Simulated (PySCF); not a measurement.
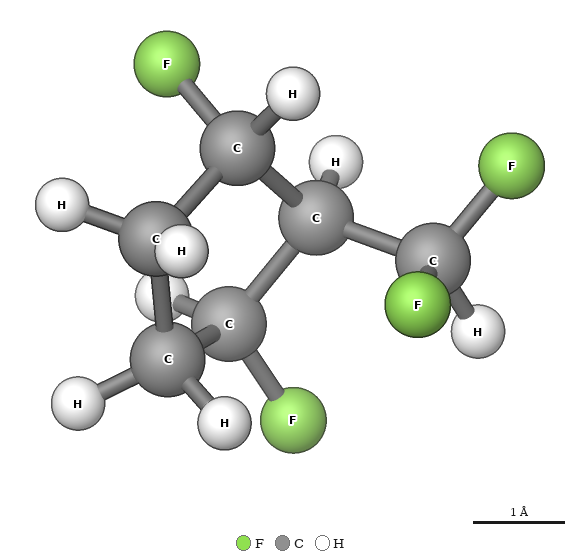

This is the input geometry for a relaxation of C₆H₈F₄. Style: ball-and-stick. Shown at a tilt.

The start comes from GFN2-xTB. Its atoms were then displaced at random by about 0.01 Å.

Method: PBE0-D3(BJ)/def2-SVP geometry optimisation, gas phase in PySCF.

```xyz
18

F     2.5655    1.0973   -0.8396
C     1.7749    0.5563    0.1210
F     1.1724    1.5920    0.7631
C     0.7882   -0.3764   -0.5106
C     0.0017   -1.2186    0.5317
F     0.8348   -1.6196    1.5516
C    -1.0925   -0.2926    1.0545
C    -1.4661    0.5868   -0.1560
C    -0.3742    0.4039   -1.1785
F    -0.8492   -0.3624   -2.2389
H     2.4396    0.0471    0.8406
H     1.2983   -1.0013   -1.2190
H    -0.4254   -2.1119    0.0741
H    -1.9652   -0.8510    1.4479
H    -0.7004    0.3079    1.8621
H    -1.5739    1.6410    0.1415
H    -2.4227    0.2721   -0.5947
H    -0.0334    1.3413   -1.6367
```

Question: Where does the relaxation end?

Answer: The largest moves after the best rigid fit, 0.16 Å, are those of F10 and H16. By element the largest moves are H 0.16 Å, F 0.16 Å, C 0.05 Å. Near-neighbour distances that change, for instance: C4–H12 1.074 → 1.100 Å, C4–C9 1.551 → 1.525 Å, C8–C9 1.507 → 1.532 Å, C4–C5 1.554 → 1.530 Å. Bond angles that change, for instance: C2–C4–H12 109.1° → 106.2°, F10–C9–H18 105.0° → 107.5°, C4–C9–C8 108.2° → 105.8°. After 12 geometry steps the energy has fallen by 0.103 eV. The run took 4.8 min on 1 thread of Arm Neoverse V1, on a shared host.

Step by step:

```json
{"step": "0", "E − E(0), eV": "0.0000"}
{"step": "1", "E − E(0), eV": "-0.0397"}
{"step": "2", "E − E(0), eV": "-0.0854"}
{"step": "3", "E − E(0), eV": "-0.0915"}
{"step": "4", "E − E(0), eV": "-0.0935"}
{"step": "5", "E − E(0), eV": "-0.0955"}
{"step": "6", "E − E(0), eV": "-0.0970"}
{"step": "7", "E − E(0), eV": "-0.0984"}
{"step": "8", "E − E(0), eV": "-0.0996"}
{"step": "9", "E − E(0), eV": "-0.1008"}
{"step": "10", "E − E(0), eV": "-0.1018"}
{"step": "11", "E − E(0), eV": "-0.1025"}
{"step": "12", "E − E(0), eV": "-0.1028"}
```

Final geometry:

```xyz
18

F     2.4784    1.1872   -0.8500
C     1.7664    0.5803    0.1270
F     1.1508    1.5611    0.8365
C     0.7604   -0.3644   -0.4936
C     0.0098   -1.2065    0.5408
F     0.8328   -1.6248    1.5606
C    -1.1209   -0.3102    1.0379
C    -1.4395    0.6251   -0.1408
C    -0.3738    0.3612   -1.2096
F    -0.8848   -0.5018   -2.1632
H     2.4621    0.0580    0.8028
H     1.3215   -0.9849   -1.2074
H    -0.3873   -2.1063    0.0441
H    -1.9869   -0.8939    1.3791
H    -0.7419    0.2541    1.9021
H    -1.4172    1.6781    0.1695
H    -2.4239    0.4313   -0.5897
H    -0.0336    1.2685   -1.7319
```

The end point in the same view:

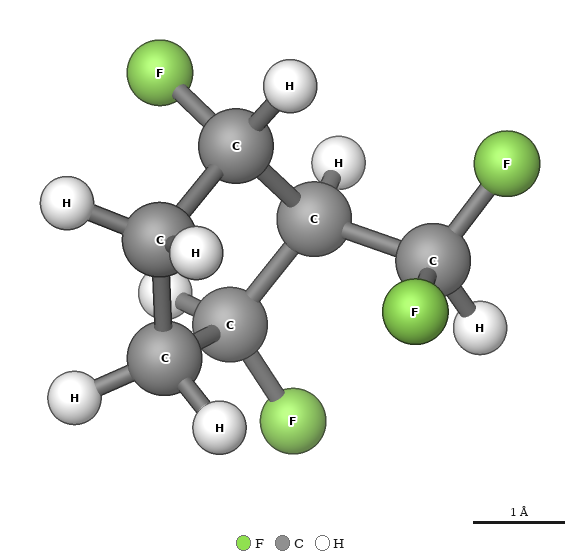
